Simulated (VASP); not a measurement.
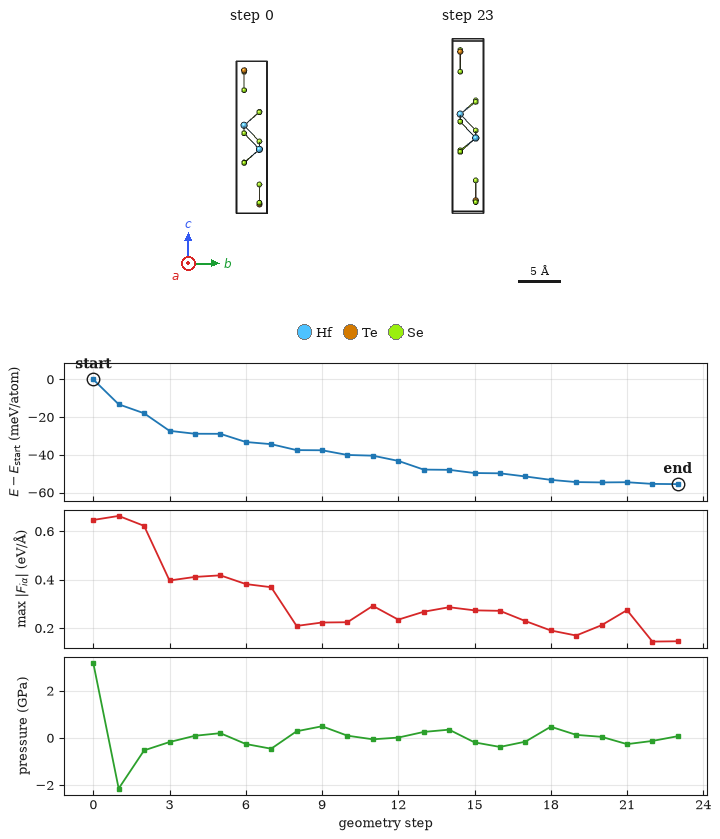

First and last geometry of a relaxation of solid HfTeSe$_{5}$ (a generated structure, set up in P2_1/m), with the history of the run. The picture is a ball-and-stick view of the cell of the calculation, seen along the a axis.

The run lets cell and atoms move.

The calculation used VASP, Kohn-Sham DFT of a periodic cell, PBE, VASP PAW PBE potentials, recommended.

Input file:
```
ALGO = Fast ; EDIFF = 1E-4
EDIFFG = -0.08 ; ENCUT = 520
GGA = PE ; IBRION = 2
ISIF = 3 ; ISMEAR = 0
LASPH = True ; LCHARG = False
LREAL = Auto ; LWAVE = False
NELM = 60 ; NSW = 24
PREC = Normal ; SIGMA = 0.15
```

Launched with:
```bash
cat potpaw_PBE.64/Hf_pv/POTCAR potpaw_PBE.64/Te/POTCAR potpaw_PBE.64/Se/POTCAR > POTCAR
mpirun -np 1 vasp_std > vasp.out
```

Question: Read the history and describe the run.

Answer: The relaxation stopped without meeting its thresholds, so the last structure isn't shown to be converged. The energy falls by 55.5 meV per atom in 23 geometry steps. Largest force component: 0.65 eV/Å at the start, 0.15 eV/Å at the end. Pressure: 3.18 GPa at the start and 0.08 GPa at the end. The largest moves relative to the cell, 0.56 Å, are those of Se atoms. Largest moves by element: Se 0.56 Å, Te 0.27 Å, Hf 0.22 Å. Cell: a 5.400 → 5.364 Å (−0.7 %), b 3.720 → 3.775 Å (+1.5 %), c 18.700 → 21.062 Å (+12.6 %), β 97.5° → 91.3°. Volume +14.5 %. Among the contacts that change: Se–Se 3.085 → 3.808 Å, Se–Se 2.341 → 2.433 Å, Hf–Se 2.740 → 2.792 Å, Hf–Se 2.706 → 2.744 Å. Among the angles between lasting bonds that change: Se–Te–Se 72.4° → 95.1°, Se–Te–Se 172.1° → 165.5°, Te–Se–Te 172.1° → 165.5°. The space group stays P2_1/m (No. 11). The volume changes by over a tenth within one run on a fixed set of plane waves, so the end point should be relaxed again from the new cell.

Limits of the set-up: layers or molecules are held without a dispersion correction, so their spacing is unreliable.

The PBE cell relaxation behind this (14 atoms in its input) lasted 17 min of wall time on one MPI rank of Intel Xeon Platinum 8375C (Ice Lake). The host was shared with other jobs, which can slow a run.
